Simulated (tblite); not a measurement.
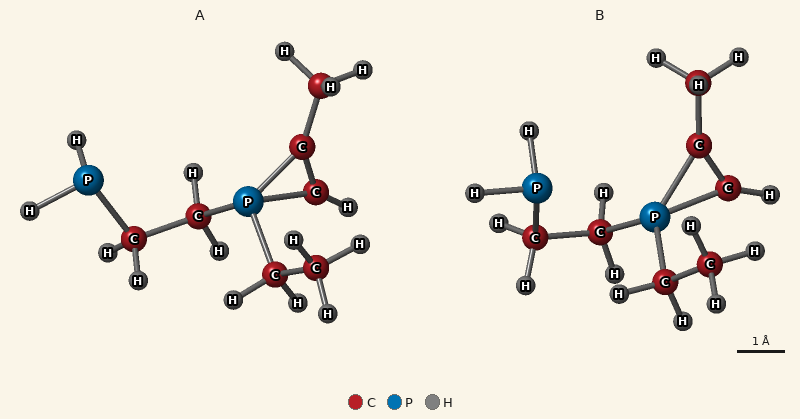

Two geometries of C$_{7}$H$_{15}$P$_{2}$ (charge +1), drawn at one scale. One is the start of a relaxation, the other its converged end. The picture is a ball-and-stick view, seen at a tilt.

Level of theory: tblite, GFN2-xTB geometry optimisation, gas phase. 

> Which one is relaxed?

Structure B is the relaxed one. Over 135 geometry steps the energy falls by 135.0 kJ/mol. An H atom moves most after the best rigid fit: 1.44 Å. By element the largest moves are H 1.44 Å, P 1.14 Å, C 0.54 Å. Near-neighbour distances that change, for instance: P–P 3.467 → 2.718 Å, C–P 1.664 → 1.814 Å, C–P 1.788 → 1.842 Å, H–P 1.425 → 1.391 Å. Among the angles between lasting bonds that change: C–P–C 93.1° → 111.9°, C–P–C 93.3° → 111.5°, C–C–P 113.2° → 105.7°. Groups turn about C–C by about 35°.
